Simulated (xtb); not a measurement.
**Energy and gradient calculation, with input and output: BHF**

System: BHF, multiplicity 2.
Method: GFN1-xTB (xtb 6.7.1 later snapshot).

A bond length was changed on purpose from its optimised value.

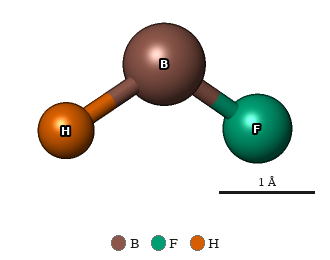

*The structure (ball-and-stick view, seen at a tilt).*

Bond lengths as drawn: B–F 1.31 Å and B–H 1.35 Å.

### Key numbers

| quantity | value |
| --- | --- |
| outcome | converged |
| electrons treated | 11 |
| total energy | −6.998054 hartree |
| dispersion energy | −0.000246 hartree |
| basis functions | 10 |
| largest force | 2.259 eV/Å |
| dipole moment | 0.54 D |
| hardware | 1 thread of Arm Neoverse V2, 24 GiB of memory available, shared host |
| peak memory | 0.073 GiB |

### Remarks

The record of the run, not the program, notes: no spin polarisation: high-spin states lie too high.

### Input file (struc.xyz)
```
3
BFH
B     -0.358676     0.353479    -0.169798
F      0.606784     0.989559     0.440362
H     -0.270980    -0.992100    -0.249720
```

Launched with:
```bash
xtb struc.xyz --gfn 1 --grad -c 0 -u 1 > struc.out 2> xtb.err
```

### What the program printed
```
* xtb version 6.7.1
   ID    Z sym.   atoms
    1    5 B      1
    2    9 F      2
    3    1 H      3

           -------------------------------------------------
          |                Calculation Setup                |
           -------------------------------------------------

          program call               : xtb struc.xyz --gfn 1 --grad -c 0 -u 1
          coordinate file            : struc.xyz
          omp threads                :                     1

           -------------------------------------------------
          |                 G F N 1 - x T B                 |
           -------------------------------------------------

      * Hamiltonian:
        H0-scaling (s, p, d)           1.850000    2.250000    2.000000
        zeta-weighting                 0.000000
      * Dispersion:
        s8                             2.400000
        a1                             0.630000
        a2                             5.000000
        s9                             0.000000
      * Repulsion:
        kExp                           1.500000
        rExp                           1.000000
      * Coulomb:
        alpha                          2.000000
        third order                    atomic
        anisotropic                    false
      * Halogen bond correction:
        rad-scale                      1.300000
        damping                        0.440000

          ...................................................
          :                      SETUP                      :
          :.................................................:
          :  # basis functions                  10          :
          :  # atomic orbitals                  10          :
          :  # shells                            6          :
          :  # electrons                        11          :
          :  # halogen bonds                     0          :
          :  max. iterations                   250          :
          :  Hamiltonian                  GFN1-xTB          :
          :  restarted?                      false          :
          :  GBSA solvation                  false          :
          :  PC potential                    false          :
          :  electronic temp.          300.0000000     K    :
          :  accuracy                    1.0000000          :
          :  -> integral cutoff          0.2500000E+02      :
          :  -> integral neglect         0.1000000E-07      :
          :  -> SCF convergence          0.1000000E-05 Eh   :
          :  -> wf. convergence          0.2000000E-04 e    :
          :  Broyden damping             0.4000000          :
          :  net charge                          0          :
          :  unpaired electrons                  1          :
          ...................................................

 iter      E             dE          RMSdq      gap      omega  full diag
   1     -7.0037595 -0.700376E+01  0.629E+00    2.54       0.0  T
   2     -7.0205629 -0.168035E-01  0.333E+00    2.35       1.0  T
   3     -7.0211798 -0.616813E-03  0.101E+00    2.26       1.0  T
   4     -7.0213830 -0.203200E-03  0.157E-01    2.30       1.0  T
   5     -7.0213876 -0.464921E-05  0.152E-01    2.28       1.0  T
   6     -7.0214359 -0.483028E-04  0.256E-03    2.29      22.6  T
   7     -7.0214359 -0.134195E-07  0.518E-04    2.29     111.5  T
   8     -7.0214359 -0.463580E-09  0.909E-05    2.29     634.9  T
   9     -7.0214359 -0.175246E-10  0.489E-08    2.29  100000.0  T

   *** convergence criteria satisfied after 9 iterations ***

         #    Occupation            Energy/Eh            Energy/eV
      -------------------------------------------------------------
         1        2.0000           -0.8600288             -23.4026
         2        2.0000           -0.6024150             -16.3925
         3        2.0000           -0.5709321             -15.5359
         4        2.0000           -0.5692499             -15.4901
         5        2.0000           -0.4940894             -13.4449
         6        1.0000           -0.3413285              -9.2880 (HOMO)
         7                         -0.2571059              -6.9962 (LUMO)
         8                         -0.0717316              -1.9519
         9                          0.0730522               1.9879
        10                          0.2369180               6.4469
      -------------------------------------------------------------
                  HL-Gap            0.0842226 Eh            2.2918 eV
             Fermi-level           -0.3584631 Eh           -9.7543 eV

 SCC (total)                   0 d,  0 h,  0 min,  0.001 sec
 SCC setup                      ...        0 min,  0.000 sec (  4.113%)
 Dispersion                     ...        0 min,  0.000 sec (  1.994%)
 classical contributions        ...        0 min,  0.000 sec (  0.326%)
 integral evaluation            ...        0 min,  0.000 sec ( 16.326%)
 iterations                     ...        0 min,  0.000 sec ( 50.825%)
 molecular gradient             ...        0 min,  0.000 sec ( 18.651%)
 printout                       ...        0 min,  0.000 sec (  7.002%)

         :::::::::::::::::::::::::::::::::::::::::::::::::::::
         ::                     SUMMARY                     ::
         :::::::::::::::::::::::::::::::::::::::::::::::::::::
         :: total energy              -6.998054126513 Eh    ::
         :: gradient norm              0.059414574621 Eh/a0 ::
         :: HOMO-LUMO gap              2.291813290201 eV    ::
         ::.................................................::
         :: SCC energy                -7.021435923493 Eh    ::
         :: -> electrostatic           0.012352146537 Eh    ::
         :: repulsion energy           0.023627824878 Eh    ::
         :: dispersion energy         -0.000246027898 Eh    ::
         :: halogen bond corr.         0.000000000000 Eh    ::
         :: add. restraining           0.000000000000 Eh    ::
         :: total charge              -0.000000000000 e     ::
         :::::::::::::::::::::::::::::::::::::::::::::::::::::

           -------------------------------------------------
          |                Property Printout                |
           -------------------------------------------------

    * Orbital Energies and Occupations

         #    Occupation            Energy/Eh            Energy/eV
      -------------------------------------------------------------
         1        2.0000           -0.8600288             -23.4026
         2        2.0000           -0.6024150             -16.3925
         3        2.0000           -0.5709321             -15.5359
         4        2.0000           -0.5692499             -15.4901
         5        2.0000           -0.4940894             -13.4449
         6        1.0000           -0.3413285              -9.2880 (HOMO)
         7                         -0.2571059              -6.9962 (LUMO)
         8                         -0.0717316              -1.9519
         9                          0.0730522               1.9879
        10                          0.2369180               6.4469
      -------------------------------------------------------------
                  HL-Gap            0.0842226 Eh            2.2918 eV
             Fermi-level           -0.3584631 Eh           -9.7543 eV

  Mulliken/CM5 charges         n(s)   n(p)   n(d)
     1      0.31884  0.19542   1.229  1.452  0.000
     2     -0.23648 -0.18320   1.806  5.431  0.000
     3     -0.08236 -0.01222   1.082  0.000  0.000

Wiberg/Mayer (AO) data.
largest (>0.10) Wiberg bond orders for each atom

 ---------------------------------------------------------------------------
     #   Z sym  total        # sym  WBO       # sym  WBO       # sym  WBO
 ---------------------------------------------------------------------------
     1   5      2.176 --     2      1.211     3      0.965
     2   9      1.248 --     1      1.211
     3   1      1.002 --     1      0.965
 ---------------------------------------------------------------------------

Topologies differ in total number of bonds
Writing topology from bond orders to xtbtopo.mol

 dipole moment from electron density (au)
     X       Y       Z
  -0.1628  -0.0941  -0.1016  total (Debye):    0.543

           -------------------------------------------------
          | TOTAL ENERGY               -6.998054126513 Eh   |
          | GRADIENT NORM               0.059414574621 Eh/α |
          | HOMO-LUMO GAP               2.291813290201 eV   |
           -------------------------------------------------

------------------------------------------------------------------------
------------------------------------------------------------------------
 total:
 *  cpu-time:     0 d,  0 h,  0 min,  0.004 sec
 * ratio c/w:     1.000 speedup
 SCF:
 *  cpu-time:     0 d,  0 h,  0 min,  0.001 sec
 * ratio c/w:     0.999 speedup
```

### Standard error
```
normal termination of xtb
```
